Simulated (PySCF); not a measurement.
Ar⁺: atomic calculation

System: Ar⁺, configuration 1s2 2s2 2p6 3s1 3p6, multiplicity 2.
Method: unrestricted HF, aug-cc-pV(Q+d)Z plus 1 even-tempered diffuse shell per l, non-relativistic, point nucleus (PySCF).

### Key numbers

| quantity | value |
| --- | --- |
| outcome | converged |
| total energy | −525.600957 hartree |
| kinetic energy | 525.588150 hartree |
| −E/T (1 by the virial theorem at the basis-set limit) | 1.0000 |
| ⟨S²⟩ | 0.760 |
| SCF iterations | 1 |
| hardware | 1 CPU thread, shared host |
| CPU time | 13 s (integrals apart) |

### Notes

The driver held the occupations shell by shell, and empty s levels lie below the filled 3p. This is not the ground configuration of the species. Limits: unstable response matrix: no polarizability.

### Input
```python
from pyscf import gto, scf, dft, mp, cc
import basis_set_exchange as bse
mol = gto.M(atom="Ar 0 0 0", charge=1, spin=1, symmetry="D2h",
            basis=gto.basis.parse(bse.get_basis("aug-cc-pV(Q+d)Z", elements=["Ar"], fmt="nwchem", header=False, augment_diffuse=1)))
mf = scf.UHF(mol)
mf.irrep_nelec = {'Ag': (3, 2), 'B1u': (2, 2), 'B2u': (2, 2), 'B3u': (2, 2)}
mf.kernel()
```

The script is an equivalent of what the driver set up; the driver started from orbitals of its own, so the log can be shorter than this script's would be, and it computed the properties (radii, ⟨L²⟩, response) afterwards. It held the occupations shell by shell, which the script's counts by irreducible representation don't always enforce.

Launched within a batch (the task file carries these settings):
```bash
OMP_NUM_THREADS=1 python <driver script> TASK.json OUT
```

### Output (extracts)
```
damping factor = 0
level_shift factor = 0
DIIS = <class 'pyscf.scf.diis.CDIIS'>
diis_start_cycle = 1
diis_space = 10
diis_damp = 0
SCF conv_tol = 1e-09
SCF conv_tol_grad = None
number electrons alpha = 9  beta = 8
cycle= 1 E= -525.600957486061  delta_E= -1.82e-12  |g|= 4.23e-07  |ddm|= 4.86e-06
converged SCF energy = -525.600957486061  <S^2> = 0.76003598  2S+1 = 2.0100109
```

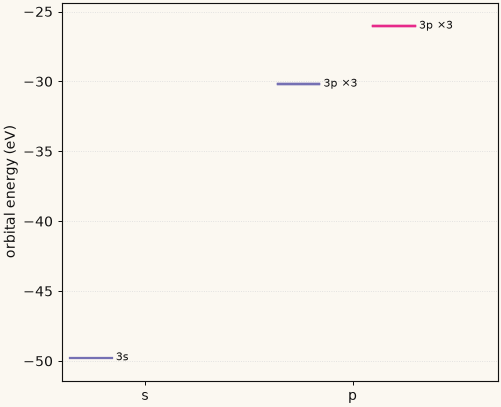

Figure 1. Orbital energies of the mean field, from the top down to −49.8 eV, by angular momentum, α spin at the left of each column and β at the right; ×n counts the orbitals under one label. Empty levels that the record names by l alone aren't drawn. The highest filled orbital is 3p β at −26.0 eV, the lowest empty one s β at −31.6 eV.

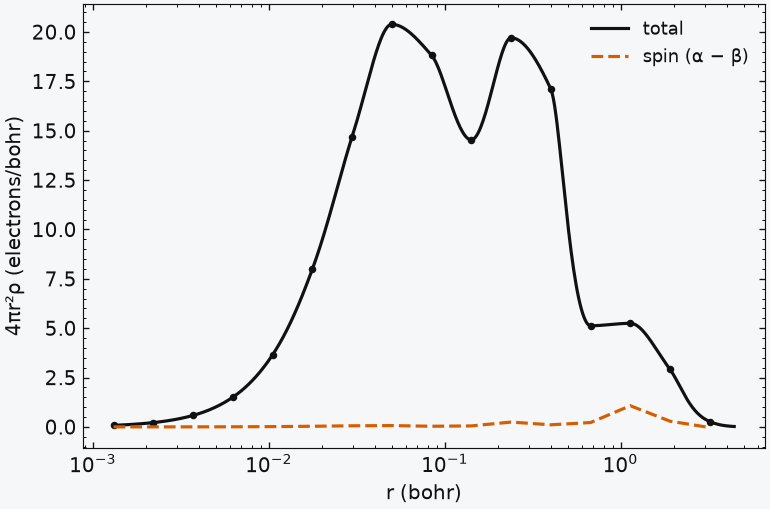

Figure 2. Spherically averaged radial density 4πr²ρ of the mean field and its spin part; markers are the stored points, which are sparse, and the line is a monotone interpolation between them. The largest stored value is 20.4 electrons/bohr at r = 0.050 bohr. Root-mean-square radii of the shells: 1s 0.0998, 2p 0.417, 2s 0.449, 3s 1.46, 3p 1.70 bohr.
